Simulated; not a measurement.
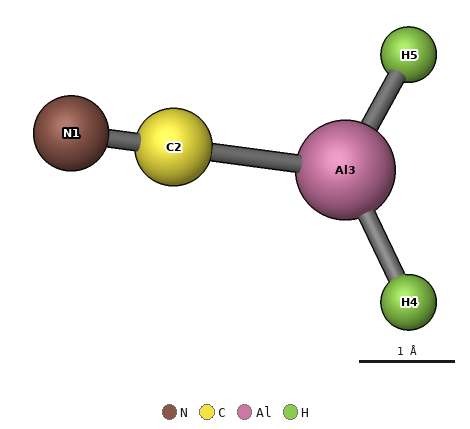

The starting structure (ball-and-stick view, seen at a tilt; atoms are numbered from 1 in the order of the input). Sticks mark near contacts. Bond lengths as drawn: Al–C 1.94 Å, Al–H 1.57 Å and C–N 1.15 Å.

## Run report: CH2AlN, geometry relaxation

System: CH2AlN.
Method: PBE0/def2-SVP, RKS.

The geometry comes from this level: PBE0-D4/def2-TZVP. Figures and captions count atoms from 1; the log counts them from 0 in places.

## Input
```yaml
crystal:
  periodic: [false, false, false]
  atoms:
    - {symbol: "N", position_ang: [1.382300, -1.346000, 1.394200]}
    - {symbol: C, position_ang: [0.714200, -0.698000, 0.711800]}
    - {symbol: Al, position_ang: [-0.407200, 0.390000, -0.434600]}
    - {symbol: H, position_ang: [-1.629700, -0.322900, -1.120200]}
    - {symbol: H, position_ang: [-0.009700, 1.903200, -0.592600]}
basis:
  gaussian: {orbitals: def2-SVP}
hamiltonian: {xc: pbe0}
relax: {}
```

Run on 1 thread of Arm Neoverse V2, 24 GiB of memory available, shared host.

Run as:
```bash
dft run input.yaml --threads 1 --pin off --max-ram 3480MiB --events-out events.jsonl --progress --plain --runs-dir runs
```

## The program's output
```
The last accepted step is kept in runs//last_step.txt (removed where the run ends without a failure and the disk answers)
Functional definition: PBE0
  name "PBE0"
  parameter a = 0.25
  parameter kappa = 0.804
  parameter beta = 0.06672455060314922
  exchange = (1 - a)*pbe_x(kappa = kappa, mu = beta*pi^2/3) + a*exact_x
  correlation = pbe_c(beta = beta)
605 factors; integrals over basis functions are off by at most 1.8e-4 eV
mean field evaluation 1: about -9142.2870 eV, gradient 3.4e1 eV
mean field evaluation 2: about -9137.1515 eV, gradient 5.7e1 eV
mean field evaluation 4: about -9145.2542 eV, gradient 2.1e0 eV
mean field evaluation 8: about -9145.2655 eV, gradient 4.5e-2 eV
mean field -9145.26548920 eV, -336.0823078444 hartree, gradient 6.1e-5 eV, S^2 0.000000; 0 other end points of the search recorded, 0 dependent functions left out
the calculation of the forces begins
reference -9145.26551418 eV, -336.0823087625 hartree; 14, 14 occupied and 42, 42 virtual orbitals, 605 factors
relax step   1: F+E_penalty+E_count = -9145.26548920 eV  Δ(F+E_penalty+E_count) = +0.000e0 eV  max|allowed force component| = 6.161e-1 eV/Å  Δτ_max = 0.0000 Å  (21 SCF iters, accepted)
these checks for a lower state are left out or cut short: starts, cluster_reference, orbital_swaps, neighbouring_geometries, increment
605 factors; integrals over basis functions are off by at most 1.8e-4 eV
mean field evaluation 16: about -9145.2704 eV, gradient 1.4e-2 eV
mean field -9145.27042917 eV, -336.0824893851 hartree, gradient 9.6e-6 eV, S^2 0.000000; 0 other end points of the search recorded, 0 dependent functions left out
the calculation of the forces begins
reference -9145.27045415 eV, -336.0824903032 hartree; 14, 14 occupied and 42, 42 virtual orbitals, 605 factors
relax step   2: F+E_penalty+E_count = -9145.27042917 eV  Δ(F+E_penalty+E_count) = -4.940e-3 eV  max|allowed force component| = 8.564e-2 eV/Å  Δτ_max = 0.0130 Å  (23 SCF iters, accepted)
these checks for a lower state are left out or cut short: starts, cluster_reference, orbital_swaps, neighbouring_geometries, increment
605 factors; integrals over basis functions are off by at most 1.8e-4 eV
mean field -9145.27053733 eV, -336.0824933598 hartree, gradient 4.2e-5 eV, S^2 0.000000; 0 other end points of the search recorded, 0 dependent functions left out
the calculation of the forces begins
reference -9145.27056232 eV, -336.0824942781 hartree; 14, 14 occupied and 42, 42 virtual orbitals, 605 factors
relax step   3: F+E_penalty+E_count = -9145.27053733 eV  Δ(F+E_penalty+E_count) = -1.082e-4 eV  max|allowed force component| = 1.081e-2 eV/Å  Δτ_max = 0.0011 Å  (17 SCF iters, accepted)
these checks for a lower state are left out or cut short: starts, cluster_reference, orbital_swaps, neighbouring_geometries, increment
605 factors; integrals over basis functions are off by at most 1.8e-4 eV
mean field -9145.27054206 eV, -336.0824935337 hartree, gradient 2.0e-5 eV, S^2 0.000000; 0 other end points of the search recorded, 0 dependent functions left out
the calculation of the forces begins
reference -9145.27056705 eV, -336.0824944521 hartree; 14, 14 occupied and 42, 42 virtual orbitals, 605 factors
relax step   4: F+E_penalty+E_count = -9145.27054206 eV  Δ(F+E_penalty+E_count) = -4.733e-6 eV  max|allowed force component| = 4.620e-4 eV/Å  Δτ_max = 0.0004 Å  (16 SCF iters, accepted)
605 factors; integrals over basis functions are off by at most 1.8e-4 eV
mean field evaluation 32: about -9145.2593 eV, gradient 2.1e0 eV
```

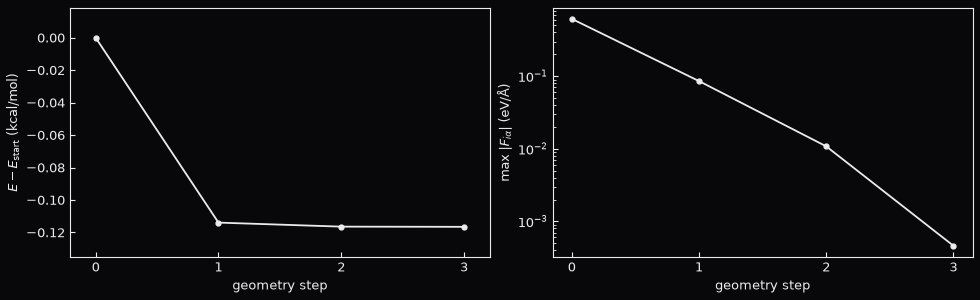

Progress of the relaxation, step by step (the first geometry is step 0 here and step 1 in the log). After 3 geometry steps the energy has fallen by 0.12 kcal/mol. Largest force component: 0.62 eV/Å at the start, 0.00046 eV/Å at the end. N1 moves most after the best rigid fit: 0.014 Å. Largest moves by element: N 0.014 Å, H 0.009 Å, C 0.005 Å, Al 0.002 Å. Among the contacts that change: N1–C2 1.154 → 1.162 Å, C2–Al3 1.938 → 1.946 Å, Al3–H4 1.573 → 1.577 Å. (Atoms are counted from 1 in the order of the input.)

```
mean field -9145.27054206 eV, -336.0824935337 hartree, gradient 2.0e-5 eV, S^2 0.000000; 1 other end points of the search recorded, 0 dependent functions left out
the calculation of the forces begins
reference -9145.27056705 eV, -336.0824944521 hartree; 14, 14 occupied and 42, 42 virtual orbitals, 605 factors
Total energy: -9145.27056705 eV, -336.0824944521 hartree
Atom 0 at     1.390127    -1.353554     1.402271 Å, force     0.000212    -0.000281     0.000462 eV/Å
Atom 1 at     0.717377    -0.701021     0.714933 Å, force     0.000009     0.000110    -0.000387 eV/Å
Atom 2 at    -0.408569     0.391276    -0.436057 Å, force    -0.000444     0.000385    -0.000291 eV/Å
Atom 3 at    -1.635655    -0.319715    -1.125473 Å, force     0.000236     0.000063     0.000149 eV/Å
Atom 4 at    -0.013381     1.909315    -0.597074 Å, force    -0.000013    -0.000277     0.000067 eV/Å
Dipole moment:    -0.385048     0.373510    -0.393511 e Å
```

## Trajectory as extended XYZ (Å, eV, eV/Å), 4 frames, from step=1 to step=4
```
5
Properties=species:S:1:pos:R:3:forces:R:3 step=1 energy=-9145.26549
N     1.3823   -1.3460    1.3942    0.6028  -0.5849   0.6161
C     0.7142   -0.6980    0.7118   -0.5270   0.5117  -0.5389
Al   -0.4072    0.3900   -0.4346   -0.0294   0.0279  -0.0299
H    -1.6297   -0.3229   -1.1202   -0.0535  -0.0189  -0.0336
H    -0.0097    1.9032   -0.5926    0.0071   0.0641  -0.0138
5
Properties=species:S:1:pos:R:3:forces:R:3 step=2 energy=-9145.27043
N     1.3898   -1.3532    1.4019   -0.0584   0.0565  -0.0593
C     0.7165   -0.7002    0.7141    0.0844  -0.0816   0.0856
Al   -0.4077    0.3905   -0.4352   -0.0243   0.0234  -0.0245
H    -1.6348   -0.3189   -1.1251   -0.0057  -0.0059  -0.0025
H    -0.0139    1.9082   -0.5971    0.0041   0.0076   0.0007
5
Properties=species:S:1:pos:R:3:forces:R:3 step=3 energy=-9145.27054
N     1.3900   -1.3534    1.4021   -0.0041   0.0038  -0.0038
C     0.7172   -0.7008    0.7148    0.0108  -0.0103   0.0106
Al   -0.4083    0.3910   -0.4358   -0.0074   0.0072  -0.0075
H    -1.6355   -0.3196   -1.1254    0.0003  -0.0004   0.0004
H    -0.0134    1.9091   -0.5971    0.0004  -0.0003   0.0004
5
Properties=species:S:1:pos:R:3:forces:R:3 step=4 energy=-9145.27054
N     1.3901   -1.3536    1.4023    0.0002  -0.0003   0.0005
C     0.7174   -0.7010    0.7149    0.0000   0.0001  -0.0004
Al   -0.4086    0.3913   -0.4361   -0.0004   0.0004  -0.0003
H    -1.6357   -0.3197   -1.1255    0.0002   0.0001   0.0001
H    -0.0134    1.9093   -0.5971    0.0000  -0.0003   0.0001
```

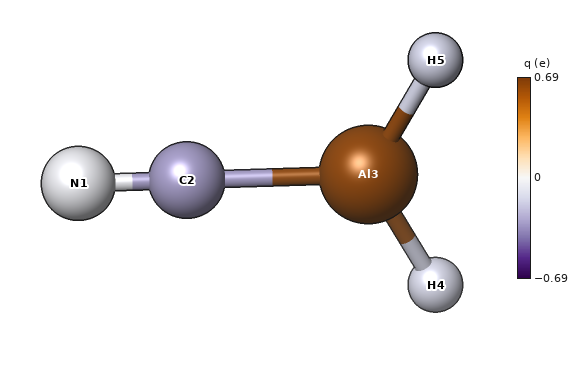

Mulliken charges, as the colour of each atom (ball-and-stick view, seen at a tilt; atoms are numbered from 1 in the order of the input). By element: N −0.04, C −0.32, Al +0.66 and H −0.15 e.

## Summary

| quantity | value |
| --- | --- |
| outcome | converged |
| total energy | −336.082494 hartree |
| basis functions | 56 |
| largest force | 0.001 eV/Å |
| SCF solution under orbital rotations | stable |
| dipole moment | 3.20 D |
| wall time | 5.1 s |
| peak memory | 0.12 GiB |
